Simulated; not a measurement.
# Where Cl sits on Au(111)

Cl atoms on one face of an Au(111) slab of four planes, one for every four atoms of the outermost plane. The atoms were relaxed with PBE. Deeper planes are drawn paler.

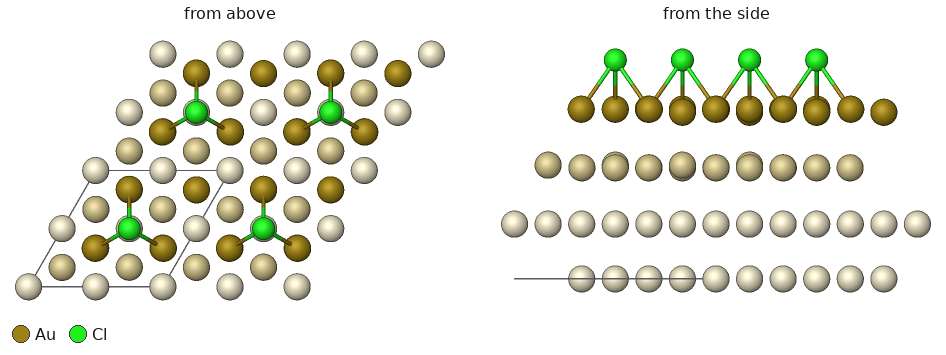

Each Cl sits in a hollow between three atoms, 2.15 Å above the outermost plane of Au, with Cl–Au distances of 2.71 Å. No atom of the second plane lies below it, which makes it the fcc hollow. Whether another site would be lower in energy isn't told by this run.

Run time: 2.3 min on 4 threads of Arm Neoverse V2, shared host (relaxation of atoms and DOS, PBE, Au16Cl, 17 atoms, k-mesh 6×6×1, cutoff 420 eV).
